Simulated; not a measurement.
**Simulated STM of Pd(110)-(1x2) missing row**

What would an STM show on Pd(110)-(1x2) missing row at several biases?

Program: an electronic-structure code. Level of theory: plane-wave DFT, PBE, built-in PAW, in the first sound run; inputs show where later runs differ. Results are calculated unless marked as measured.

**1. The structure**

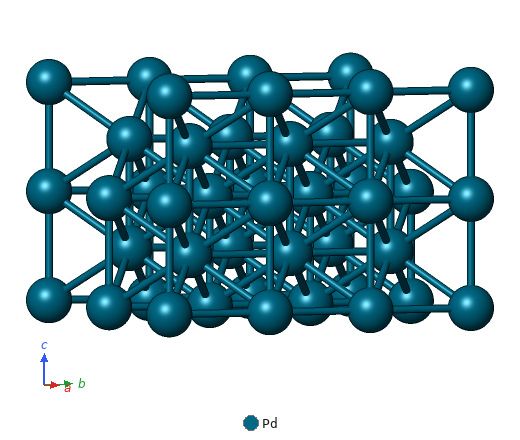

The starting structure, seen from the side, with the c axis up (palladium blue). 1×3×1 cells are drawn. Some periodic images of atoms are drawn too.

The cell holds 9 atoms: 9 Pd. Its edges and angles: a = 7.780 Å, b = 2.751 Å, c = 22.501 Å, α = 90.0°, β = 90.0°, γ = 90.0°. Vacuum lies along c.

**2. Relaxation**

The structure is relaxed first, because levels and dipoles at a surface follow the positions of the outer atoms.

Input file input.yaml:

```yaml
crystal:
  lattice:
    - [7.78, 0.0, 0.0]
    - [0.0, 2.7506453788, 0.0]
    - [0.0, 0.0, 22.5012907576]
  atoms:
    - { symbol: Pd, position: [0.0, 0.0, 0.377756107] }
    - { symbol: Pd, position: [0.5, 0.0, 0.377756107] }
    - { symbol: Pd, position: [0.25, 0.5, 0.4388780535] }
    - { symbol: Pd, position: [0.75, 0.5, 0.4388780535] }
    - { symbol: Pd, position: [0.0, 0.0, 0.5] }
    - { symbol: Pd, position: [0.5, 0.0, 0.5] }
    - { symbol: Pd, position: [0.25, 0.5, 0.5611219465] }
    - { symbol: Pd, position: [0.75, 0.5, 0.5611219465] }
    - { symbol: Pd, position: [0.0, 0.0, 0.622243893] }
kpoints:
  mp_grid: { grid: [4, 10, 1] }
hamiltonian:
  xc: pbe
scf:
  occupations: { method: fermi_dirac, width: 0.1 }
  convergence: { dr2_threshold: 1.0e-08 }
efield:
  axis: 3
  dipole_correction: true
  ramp_position: 0.97
  ramp_width: 0.06
relax:
  f_tol: 0.015
  max_steps: 90
  constraints: [{ sites: [0, 1, 2, 3] }]
output:
  write_potential: true
  write_density: true
  volumetric_format: npy
```

On the command line:

```console
$ dft run input.yaml --threads 4 --pin off --max-ram 6144MiB --backend cpu --events-out ev --progress --plain --runs-dir out
```

Numbers of over 12 decimals in the logs are rounded to 6 here.

The program printed:

```text
Engine: dft, aarch64-unknown-linux-gnu
Pseudopotentials: kind: paw
Pseudopotential: Pd, paw, valence charge 18, recommended cutoff 420 eV (normal), Pd.paw
Functional definition: PBE
  parameter kappa = 0.804
  parameter beta = 0.066725
  exchange = pbe_x(kappa = kappa, mu = beta*pi^2/3)
  correlation = pbe_c(beta = beta)
Crystal: 9 atoms, lattice volume = 481.528 Å³
Basis set: ecut = 420 eV, 9437 PW (Γ), exchange–correlation on 108×40×320 points (8 copies of the dense FFT grid, shifted against one another)
Bands: 98, of which v1, the nominal top of the filled ones, is band 81 counted from 1 (80 counted from 0)
Symmetry: 4 space group operations
Space group: Pmm2 (ITA 25), of the structure as read, at distance tolerance 7.8e-5 Å
k-points: 18 of 40
Non-local potential: Pd, projectors of the file, l = 0: 2, l = 1: 2, l = 2: 2, l = 3: 1
PAW form: soft (Blöchl's): semilocal exchange-correlation on the pseudo side does not see the compensation charge
PAW one-centre angular grid: Pd, 590 points (default); XC on 64 Gauss nodes
Initial density: superposition of atomic densities (neutral atoms: chi_scale 0, normalization atom), corrected by the library's trained network
Initial wavefunctions: pseudopotential atomic-orbital guess
Functional: x = pbe(κ = 0.804, μ = 0.219515), c = pbe(β = 0.066725)
SCF iter   1: F=—  HF=-62751.656521 eV  |F-HF|=—  |Δ(HF+E_count)|=         —  Δρ=6.81e-3  dr2=8.37e-1  ethr=1.77e-3  p=-0.021 e·Å  D=-7.90e-3 V/Å  ΔV_dip=0.18 eV  dr2_dipole=2.15e-2  V_vac-E_F(+/−)=4.75/4.57 eV  ⟨swp⟩=8.5  Hψ=7946  notcnv=0  defer=60
efield: sawtooth ramp at fractional position 0.9700 (set: `efield.ramp_position`, or a place that a band, a saddle search or an elastic batch's reference lends), width 0.0600; the density the first Hamiltonian is built on has a dipole p = -0.021 e·Å; the dipole correction subtracts the counter field D = -7.90e-3 V/Å, which shifts the + side's vacuum level by +0.18 eV against the − side's; the planar-averaged density in the ramp window peaks in size at 2.6e-6 e/Å³
preconditioner: auto → LDOS  [metal: Δε(μ)=0.007 eV  Ē_g=6.402 eV  σ=0.100 eV  W_gap=0.02  n_scr=68 (ndim 8)  ℏωp=16.1 eV  f_vac=0.654  D(μ)=18.15/eV (n_scr^D=142)  β→1.0]
SCF iter   2: F=—  HF=-62751.646378 eV  |F-HF|=—  |Δ(HF+E_count)|=   1.01e-2  Δρ=5.71e-3  dr2=1.86e-1  ethr=5.17e-4  p=-0.009 e·Å  D=-3.49e-3 V/Å  ΔV_dip=0.08 eV  dr2_dipole=7.61e-5  V_vac-E_F(+/−)=4.93/4.85 eV  ⟨swp⟩=3.2  Hψ=2999  notcnv=0  defer=90
SCF iter   3: F=—  HF=-62751.619625 eV  |F-HF|=—  |Δ(HF+E_count)|=   2.68e-2  Δρ=2.49e-3  dr2=9.40e-2  ethr=1.15e-4  p=-0.012 e·Å  D=-4.51e-3 V/Å  ΔV_dip=0.10 eV  dr2_dipole=1.44e-4  V_vac-E_F(+/−)=4.89/4.78 eV  ⟨swp⟩=2.1  Hψ=2690  notcnv=0  defer=90
SCF iter   4: F=—  HF=-62751.616472 eV  |F-HF|=—  |Δ(HF+E_count)|=   3.15e-3  Δρ=1.22e-3  dr2=1.23e-2  ethr=5.81e-5  p=-0.012 e·Å  D=-4.60e-3 V/Å  ΔV_dip=0.10 eV  dr2_dipole=2.22e-5  V_vac-E_F(+/−)=4.92/4.82 eV  ⟨swp⟩=1.4  Hψ=1684  notcnv=0  defer=90
SCF iter   5: F=—  HF=-62751.616450 eV  |F-HF|=—  |Δ(HF+E_count)|=   2.24e-5  Δρ=4.56e-4  dr2=1.87e-3  ethr=7.62e-6  p=-0.011 e·Å  D=-4.26e-3 V/Å  ΔV_dip=0.10 eV  dr2_dipole=1.21e-4  V_vac-E_F(+/−)=4.92/4.82 eV  ⟨swp⟩=1.9  Hψ=2411  notcnv=0  defer=90
SCF iter   6: F=—  HF=-62751.616779 eV  |F-HF|=—  |Δ(HF+E_count)|=   3.29e-4  Δρ=1.87e-4  dr2=3.09e-4  ethr=1.16e-6  p=-0.012 e·Å  D=-4.66e-3 V/Å  ΔV_dip=0.10 eV  dr2_dipole=1.33e-6  V_vac-E_F(+/−)=4.92/4.81 eV  ⟨swp⟩=2.0  Hψ=2054  notcnv=0  defer=90
SCF iter   7: F=—  HF=-62751.616790 eV  |F-HF|=—  |Δ(HF+E_count)|=   1.01e-5  Δρ=9.23e-5  dr2=8.97e-5  ethr=1.91e-7  p=-0.012 e·Å  D=-4.60e-3 V/Å  ΔV_dip=0.10 eV  dr2_dipole=1.67e-7  V_vac-E_F(+/−)=4.92/4.81 eV  ⟨swp⟩=2.2  Hψ=2388  notcnv=0  defer=90
SCF iter   8: F=—  HF=-62751.616877 eV  |F-HF|=—  |Δ(HF+E_count)|=   8.71e-5  Δρ=4.67e-5  dr2=2.02e-5  ethr=5.54e-8  p=-0.012 e·Å  D=-4.63e-3 V/Å  ΔV_dip=0.10 eV  dr2_dipole=2.99e-8  V_vac-E_F(+/−)=4.92/4.81 eV  ⟨swp⟩=1.9  Hψ=2065  notcnv=0  defer=90
SCF iter   9: F=—  HF=-62751.616871 eV  |F-HF|=—  |Δ(HF+E_count)|=   5.58e-6  Δρ=1.74e-5  dr2=3.01e-6  ethr=1.25e-8  p=-0.012 e·Å  D=-4.65e-3 V/Å  ΔV_dip=0.10 eV  dr2_dipole=6.01e-8  V_vac-E_F(+/−)=4.92/4.81 eV  ⟨swp⟩=2.0  Hψ=2235  notcnv=0  defer=90
SCF iter  10: F=—  HF=-62751.616831 eV  |F-HF|=—  |Δ(HF+E_count)|=   4.01e-5  Δρ=7.53e-6  dr2=5.10e-7  ethr=1.86e-9  p=-0.012 e·Å  D=-4.64e-3 V/Å  ΔV_dip=0.10 eV  dr2_dipole=1.04e-9  V_vac-E_F(+/−)=4.92/4.81 eV  ⟨swp⟩=2.1  Hψ=2535  notcnv=0  defer=85
SCF iter  11: F=—  HF=-62751.616831 eV  |F-HF|=—  |Δ(HF+E_count)|=   4.11e-7  Δρ=4.26e-6  dr2=1.58e-7  ethr=3.15e-10  p=-0.012 e·Å  D=-4.64e-3 V/Å  ΔV_dip=0.10 eV  dr2_dipole=4.79e-10  V_vac-E_F(+/−)=4.92/4.81 eV  ⟨swp⟩=2.1  Hψ=2281  notcnv=0  defer=85
SCF iter  12: F=—  HF=-62751.616832 eV  |F-HF|=—  |Δ(HF+E_count)|=   1.98e-7  Δρ=1.94e-6  dr2=3.88e-8  ethr=9.77e-11  p=-0.012 e·Å  D=-4.63e-3 V/Å  ΔV_dip=0.10 eV  dr2_dipole=3.36e-11  V_vac-E_F(+/−)=4.92/4.81 eV  ⟨swp⟩=2.1  Hψ=2267  notcnv=0  defer=85
SCF iter  13: F=-62751.616832 eV  HF=-62751.616832 eV  |F-HF|=3.24e-8  |Δ(HF+E_count)|=   2.90e-8  Δρ=1.05e-6  dr2=9.68e-9  ethr=6.17e-12  p=-0.012 e·Å  D=-4.63e-3 V/Å  ΔV_dip=0.10 eV  dr2_dipole=2.19e-10  V_vac-E_F(+/−)=4.92/4.81 eV  ⟨swp⟩=9.1  Hψ=10882  notcnv=0
SCF 1 converged in 13 iterations: F = -62751.616832 eV  dr2 = 9.68e-9
  greatest PAW one-centre occupation: 0.999 electrons in one spin orbital (limit 2), on the Pd atom at site 0 (counted from 0), in its partial waves of l = 0
relax step   1: F+E_penalty+E_count = -62751.61683169 eV  Δ(F+E_penalty+E_count) = +0.000e0 eV  max|allowed force component| = 5.118e-1 eV/Å  Δτ_max = 0.0000 Å  (13 SCF iters, accepted)
Initial density: handed on by an earlier stage of this run
Initial wavefunctions: those handed on with the density
iter 1 solved again at ethr=2.43e-4 eV; its pass at ethr=3.10e-3 eV (dr2=3.94e-1 eV) is discarded
SCF iter   1: F=—  HF=-62751.756618 eV  |F-HF|=—  |Δ(HF+E_count)|=         —  Δρ=8.32e-3  dr2=3.89e-1  ethr=2.43e-4  p=-0.012 e·Å  D=-4.64e-3 V/Å  ΔV_dip=0.10 eV  dr2_dipole=3.68e-2  V_vac-E_F(+/−)=4.93/4.82 eV  ⟨swp⟩=1.9  Hψ=6349  notcnv=0  defer=96
[...]
SCF 2 converged in 12 iterations: F = -62751.686995 eV  dr2 = 4.37e-9
relax step   2: F+E_penalty+E_count = -62751.68699477 eV  Δ(F+E_penalty+E_count) = -7.016e-2 eV  max|allowed force component| = 7.856e-2 eV/Å  Δτ_max = 0.1309 Å  (12 SCF iters, accepted)
SCF iter   1: F=—  HF=-62751.694298 eV  |F-HF|=—  |Δ(HF+E_count)|=         —  Δρ=2.04e-3  dr2=2.16e-2  ethr=1.34e-4  p=-0.014 e·Å  D=-5.41e-3 V/Å  ΔV_dip=0.12 eV  dr2_dipole=1.37e-3  V_vac-E_F(+/−)=4.95/4.82 eV  ⟨swp⟩=3.1  Hψ=3404  notcnv=0  defer=100
efield: sawtooth ramp at fractional position 0.9700 (set: `efield.ramp_position`, or a place that a band, a saddle search or an elastic batch's reference lends), width 0.0600; the density the first Hamiltonian is built on has a dipole p = -0.014 e·Å; the dipole correction subtracts the counter field D = -5.41e-3 V/Å, which shifts the + side's vacuum level by +0.12 eV against the − side's; the planar-averaged density in the ramp window peaks in size at 2.2e-6 e/Å³
preconditioner: auto → LDOS  [metal: Δε(μ)=0.008 eV  Ē_g=6.462 eV  σ=0.100 eV  W_gap=0.02  n_scr=68 (ndim 8)  ℏωp=16.1 eV  f_vac=0.651  D(μ)=18.49/eV (n_scr^D=142)  β→1.0]
SCF iter   2: F=—  HF=-62751.694669 eV  |F-HF|=—  |Δ(HF+E_count)|=   3.71e-4  Δρ=1.39e-3  dr2=2.48e-2  ethr=1.33e-5  p=-0.019 e·Å  D=-7.28e-3 V/Å  ΔV_dip=0.16 eV  dr2_dipole=3.39e-3  V_vac-E_F(+/−)=4.99/4.83 eV  ⟨swp⟩=2.5  Hψ=3419  notcnv=0  defer=100
SCF iter   3: F=—  HF=-62751.690571 eV  |F-HF|=—  |Δ(HF+E_count)|=   4.10e-3  Δρ=4.77e-4  dr2=2.13e-3  ethr=1.33e-5  p=-0.013 e·Å  D=-4.99e-3 V/Å  ΔV_dip=0.11 eV  dr2_dipole=1.46e-6  V_vac-E_F(+/−)=4.94/4.83 eV  ⟨swp⟩=2.0  Hψ=2575  notcnv=0  defer=100
SCF iter   4: F=—  HF=-62751.690219 eV  |F-HF|=—  |Δ(HF+E_count)|=   3.52e-4  Δρ=2.19e-4  dr2=3.17e-4  ethr=1.31e-6  p=-0.014 e·Å  D=-5.33e-3 V/Å  ΔV_dip=0.12 eV  dr2_dipole=6.03e-7  V_vac-E_F(+/−)=4.95/4.83 eV  ⟨swp⟩=3.5  Hψ=3683  notcnv=0  defer=100
SCF iter   5: F=—  HF=-62751.690158 eV  |F-HF|=—  |Δ(HF+E_count)|=   6.11e-5  Δρ=5.59e-5  dr2=2.65e-5  ethr=1.96e-7  p=-0.015 e·Å  D=-5.47e-3 V/Å  ΔV_dip=0.12 eV  dr2_dipole=1.65e-6  V_vac-E_F(+/−)=4.95/4.83 eV  ⟨swp⟩=2.2  Hψ=2629  notcnv=0  defer=100
SCF iter   6: F=—  HF=-62751.690215 eV  |F-HF|=—  |Δ(HF+E_count)|=   5.65e-5  Δρ=2.78e-5  dr2=8.43e-6  ethr=1.64e-8  p=-0.015 e·Å  D=-5.46e-3 V/Å  ΔV_dip=0.12 eV  dr2_dipole=1.38e-7  V_vac-E_F(+/−)=4.95/4.83 eV  ⟨swp⟩=2.2  Hψ=2636  notcnv=0  defer=100
SCF iter   7: F=—  HF=-62751.690189 eV  |F-HF|=—  |Δ(HF+E_count)|=   2.52e-5  Δρ=1.54e-5  dr2=2.28e-6  ethr=5.20e-9  p=-0.015 e·Å  D=-5.48e-3 V/Å  ΔV_dip=0.12 eV  dr2_dipole=5.04e-10  V_vac-E_F(+/−)=4.95/4.83 eV  ⟨swp⟩=2.3  Hψ=2393  notcnv=0  defer=100
SCF iter   8: F=—  HF=-62751.690190 eV  |F-HF|=—  |Δ(HF+E_count)|=   2.54e-7  Δρ=6.53e-6  dr2=4.42e-7  ethr=1.41e-9  p=-0.015 e·Å  D=-5.50e-3 V/Å  ΔV_dip=0.12 eV  dr2_dipole=5.02e-9  V_vac-E_F(+/−)=4.95/4.83 eV  ⟨swp⟩=2.2  Hψ=2231  notcnv=0  defer=100
SCF iter   9: F=—  HF=-62751.690190 eV  |F-HF|=—  |Δ(HF+E_count)|=   4.87e-7  Δρ=2.26e-6  dr2=5.07e-8  ethr=2.73e-10  p=-0.015 e·Å  D=-5.50e-3 V/Å  ΔV_dip=0.12 eV  dr2_dipole=2.39e-9  V_vac-E_F(+/−)=4.95/4.83 eV  ⟨swp⟩=1.9  Hψ=2103  notcnv=0  defer=100
SCF iter  10: F=-62751.690190 eV  HF=-62751.690190 eV  |F-HF|=1.84e-8  |Δ(HF+E_count)|=   2.41e-7  Δρ=9.79e-7  dr2=8.47e-9  ethr=6.17e-12  p=-0.015 e·Å  D=-5.49e-3 V/Å  ΔV_dip=0.12 eV  dr2_dipole=1.93e-10  V_vac-E_F(+/−)=4.95/4.83 eV  ⟨swp⟩=7.3  Hψ=11687  notcnv=0
SCF 3 converged in 10 iterations: F = -62751.690190 eV  dr2 = 8.47e-9
relax step   3: F+E_penalty+E_count = -62751.69019034 eV  Δ(F+E_penalty+E_count) = -3.196e-3 eV  max|allowed force component| = 9.536e-3 eV/Å  Δτ_max = 0.0272 Å  (10 SCF iters, accepted)
NSCF: frozen V_eff on 18 k-points
the search or the solves at the SCF's close may have found levels that the self-consistency loop had missed (the run counts none). By its estimate they hold under 1e-12 electrons; where the run keeps them, the occupations were computed again with them
the band table was solved once a step of the walk had ended and its energy, with any forces and stress, was formed, with the checks that follow a solve (9713 applications of the Hamiltonian). They found nothing against the state; the energy, forces and stress were not computed again (output.eigenvalues in the input reference)
WARN: The output density's exchange-correlation potential varies sharply where the density is thin. Do not read a vacuum level from v_tot or v_xc, or from such a field of the output density. On a cell that repeats whose density bears no net charge and no dipole along the vacuum's axis use v_es (v_loc + v_h of the components); under efield.dipole_correction with no amplitude use v_es + v_field, which holds any externa [...]
SCF converged after 10 iterations
Free energy (F): -62751.690190 eV
Harris-Foulkes:  -62751.690190 eV  (|F-HF|=1.84e-8)
Internal energy: -62751.095849 eV  (E = F + TS)
E sigma→0 (E₀):  -62751.393020 eV
Entropy (-TS):   -0.594341 eV (-66.038 meV/atom)
Fermi energy:    1.898650 eV
Dipole field:    D = -0.005506 V/Å  (p = -0.014651 e·Å, saw-weighted, corrected)
Work function:   Φ+ = 4.9508 eV   Φ− = 4.8269 eV
Levels:          The Fermi level and band energies are counted from a zero that moves with the ramp; work functions are not
--- Per-component energies (eV) ---
  E_band       = -4068.581259
  E_kinetic    = 4618.948612
  E_local      = -231123.990589  (includes V_loc(G=0)·N_el)
  E_nonlocal   = 1960.067797
  E_hartree    = 112670.227618
  E_xc         = -1509.876679
  E_vxc        = -1892.928823  (∫ρ·V_xc dr)
  E_paw        = -33755.917192  (= ΣΔE_a)
  E_vpaw       = -2970.896317  (= ΣTr[D̂ρ^β])
  E_aug_tail   = 0.001935  (compensation charges beyond the density's cutoff)
  E_efield     = 0.000040  (sawtooth field / dipole correction)
  E_vefield    = -0.245991  (∫n·V_field dr)
  E_ewald      = 84389.442608
  E_smearing   = -0.594341  (= −TS)
  E_closure    = -0.000000  (closes the sum)
  Σ components = -62751.690190   (vs F -62751.690190, Δ=0.00e0)
--- Forces (eV/Å), atoms counted from 1 ---
  atom   1  Pd     0.00000000     0.00000000     0.18893253
  atom   2  Pd     0.00000000     0.00000000     0.22391189
  atom   3  Pd     0.19292987     0.00000000    -0.20202154
  atom   4  Pd    -0.19292987     0.00000000    -0.20202154
  atom   5  Pd     0.00000000     0.00000000    -0.00614234
  atom   6  Pd     0.00000000     0.00000000    -0.00342543
  atom   7  Pd     0.00944176     0.00000000     0.00517595
  atom   8  Pd    -0.00944176     0.00000000     0.00517595
  atom   9  Pd     0.00000000     0.00000000    -0.00953566
  max |Σ_I F_I| component: 4.98e-5 eV/Å
--- Band table (eV; the first three rows and the last of 18) ---
  k-point 0: bands = [... 77 lower, 1.5763, 1.6207, 1.6770, 1.7725, 1.8248, 1.8983, 1.9965, 2.1501, ... 13 higher]
  k-point 1: bands = [... 77 lower, 1.4015, 1.5040, 1.5134, 1.6210, 1.8660, 1.9654, 1.9748, 2.0358, ... 13 higher]
  k-point 2: bands = [... 77 lower, 1.3035, 1.4158, 1.5008, 1.6241, 1.7852, 2.0761, 2.4523, 2.6485, ... 13 higher]
  k-point 17: bands = [... 77 lower, 2.0043, 2.0423, 2.0654, 2.1083, 4.4599, 4.6211, 4.6747, 4.7094, ... 13 higher]
--- Relaxed structure (3 steps of the walk, 3 accepted, 0 SCFs on fresh bases) ---
  F+E_penalty+E_count = -62751.69019034 eV   max|allowed force component| = 9.536e-3 eV/Å
  atoms:
    - { symbol: Pd, position: [0.0, 0.0, 0.377756107] }
    - { symbol: Pd, position: [0.5, 0.0, 0.377756107] }
    - { symbol: Pd, position: [0.25, 0.5, 0.438878] }
    - { symbol: Pd, position: [0.75, 0.5, 0.438878] }
    - { symbol: Pd, position: [0.0, 0.0, 0.500459] }
    - { symbol: Pd, position: [0.5, 0.0, 0.503944] }
    - { symbol: Pd, position: [0.256126, 0.5, 0.565479] }
    - { symbol: Pd, position: [0.743874, 0.5, 0.565479] }
    - { symbol: Pd, position: [0.0, 0.0, 0.621024] }
```

Elapsed: 87 s, on 4 threads of Arm Neoverse V1, shared host; peak memory 1.4 GiB; 5.7 min of CPU time.

The steps of the relaxation:

| step | energy less that of the first step (eV) | largest force component (eV/Å) |
| --- | --- | --- |
| 1 | 0.0000 | 0.5118 |
| 2 | -0.0702 | 0.0786 |
| 3 | -0.0734 | 0.0095 |

Forces are held to the 4 operations that the run works with; a distortion that breaks them can't arise in this run.

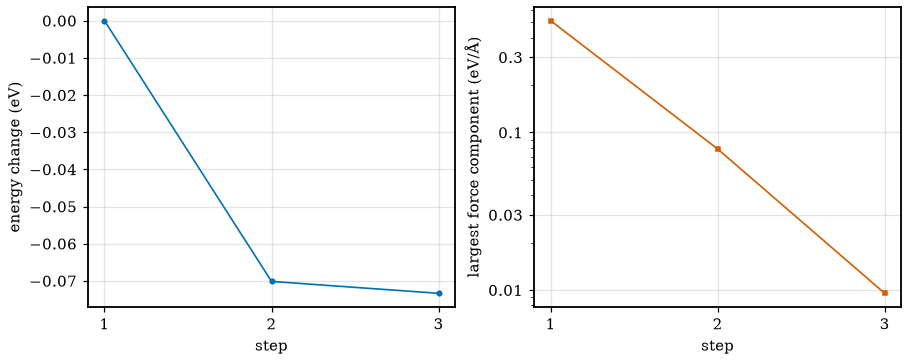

Energy and largest force along the relaxation.

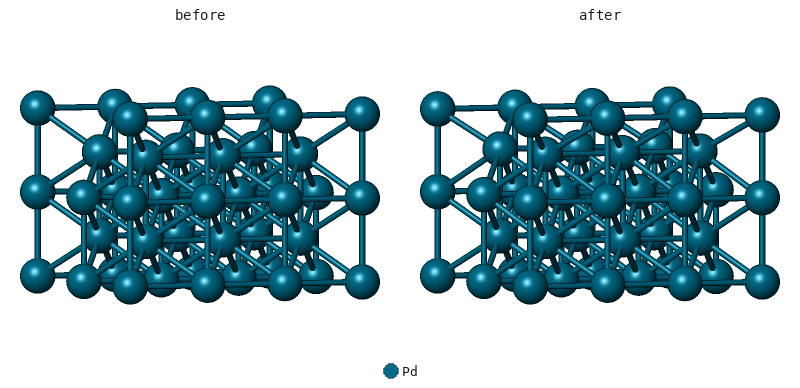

Before and after, at one scale.

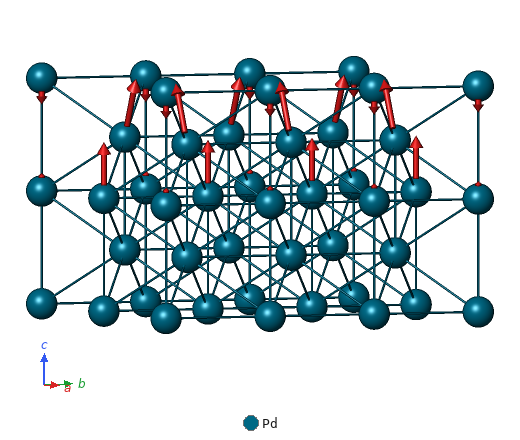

Displacements in the relaxation, exaggerated; the longest in the cell stands for 0.11 Å. 1×3×1 cells are drawn. Some periodic images of atoms are drawn too.

The atoms that moved most (Å):

| atom | dx | dy | dz | length |
| --- | --- | --- | --- | --- |
| Pd7 | 0.048 | 0.000 | 0.098 | 0.109 |
| Pd8 | -0.048 | 0.000 | 0.098 | 0.109 |
| Pd6 | 0.000 | 0.000 | 0.089 | 0.089 |
| Pd9 | 0.000 | 0.000 | -0.027 | 0.027 |
| Pd5 | 0.000 | 0.000 | 0.010 | 0.010 |

This step gave:

| Quantity | Value |
| --- | --- |
| energy at zero smearing | -62751.3930 eV |
| work function, upper face | 4.951 eV |
| work function, lower face | 4.827 eV |
| dipole along the normal | -0.01465 e·Å |
| step between the vacuum levels | 0.1239 eV |

The relaxation took 3 steps and lowered the energy by 0.073 eV; the largest force on the free atoms ends at 0.0095 eV/Å.

The work function of the upper face is 4.95 eV.

(Part 1 of 4 ends here.)

[Logs are printed without paths, hosts, clocks, repeated set-up lines and the standing remarks that a program may print on its own settings, such as how far it seeks lower states.]

[Hosts, paths, dates, database ids (printed as entryN), source tags and the programs' standing remarks are cut or masked in the printed files.]
